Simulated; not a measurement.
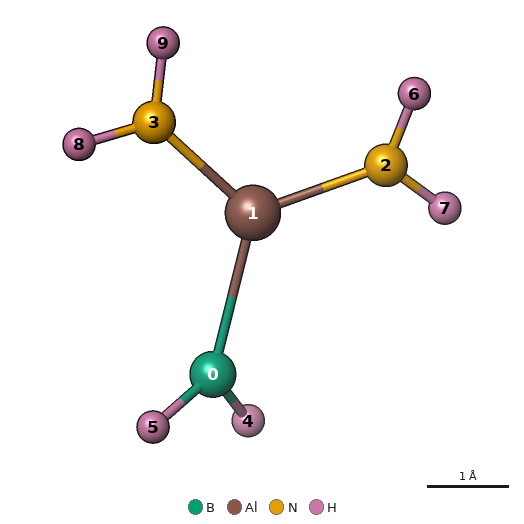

The structure as it stands in the input. Atoms are numbered from 0, in the order of the input.

The calculation was set up as follows.

```yaml
crystal:
  periodic: [false, false, false]
  atoms:
    - {symbol: B, position_ang: [-1.679499, 0.368911, -1.043379]}
    - {symbol: Al, position_ang: [0.099770, -0.025136, 0.056661]}
    - {symbol: N, position_ang: [0.967370, -1.562583, -0.135644]}
    - {symbol: N, position_ang: [0.754068, 1.175112, 1.190121]}
    - {symbol: H, position_ang: [-1.816294, 0.059164, -2.195044]}
    - {symbol: H, position_ang: [-2.633495, 0.918704, -0.565235]}
    - {symbol: H, position_ang: [1.747051, -1.883530, 0.414920]}
    - {symbol: H, position_ang: [0.732090, -2.251784, -0.830858]}
    - {symbol: H, position_ang: [0.273254, 2.022848, 1.442776]}
    - {symbol: H, position_ang: [1.638785, 1.127292, 1.668683]}
basis:
  gaussian: {orbitals: def2-SVP}
hamiltonian: {xc: {name: PBE}, dispersion: d3bjatm}
md: {timestep: 0.5 fs, n_steps: 30, ensemble: nvt_langevin, temperature: 1500, initial_velocities: maxwell_boltzmann, friction: 0.01, seed: 823}
```

Command:

```sh
dft run in.yaml --threads 2 --pin off --events-out ev --progress --plain --max-ram 4352MiB
```

Output (its end):

```
mean field -10337.09298091 eV, -379.8811603153 hartree, gradient 9.8e-6 eV, S^2 0.000000; 1 other end points of the search recorded, 0 dependent functions left out
the calculation of the forces begins
reference -10337.09302343 eV, -379.8811618777 hartree; 19, 19 occupied and 71, 71 virtual orbitals, 1039 factors
md step    30: t =    15.00 fs  T =   815.9 K  F+E_penalty+E_count = -10337.25020263 eV  E_kin = 1.054638 eV  (29 SCF iters, 3 dispersion substeps)
Total energy: -10337.25024514 eV, -379.8869396692 hartree
Atom 0 at    -1.709142     0.319709    -0.982967 Å, force    -0.293815     0.267100     2.309420 eV/Å
Atom 1 at     0.064922     0.025058     0.084924 Å, force     0.249363    -1.808086    -0.754552 eV/Å
Atom 2 at     0.968810    -1.548772    -0.214257 Å, force    -1.557012     0.681506    -0.301112 eV/Å
Atom 3 at     0.762350     1.124865     1.297200 Å, force     2.978782     2.253571     0.122661 eV/Å
Atom 4 at    -1.682565     1.014670    -1.892304 Å, force    -0.052954     0.793714    -1.987186 eV/Å
Atom 5 at    -2.794480     0.325371    -0.417342 Å, force    -0.112088    -0.479084    -0.284752 eV/Å
Atom 6 at     1.964311    -1.671460    -0.112608 Å, force     0.546360    -0.449891    -0.054049 eV/Å
Atom 7 at     0.501316    -2.231489    -0.849679 Å, force     0.779801     0.357530     0.512537 eV/Å
Atom 8 at     0.778251     2.185642     1.183223 Å, force    -0.725510    -1.312590     0.212245 eV/Å
Atom 9 at     1.844359     1.006025     1.321941 Å, force    -1.812926    -0.303771     0.224787 eV/Å
Dipole moment:     0.296870     0.076124    -0.213802 e Å
```

Self-consistency was reached.

Time and hardware: the calculation behind this (10 atoms in its input) took 40 s (wall time) on 2 threads of Arm Neoverse V2. The host was shared, and the program was a development build.
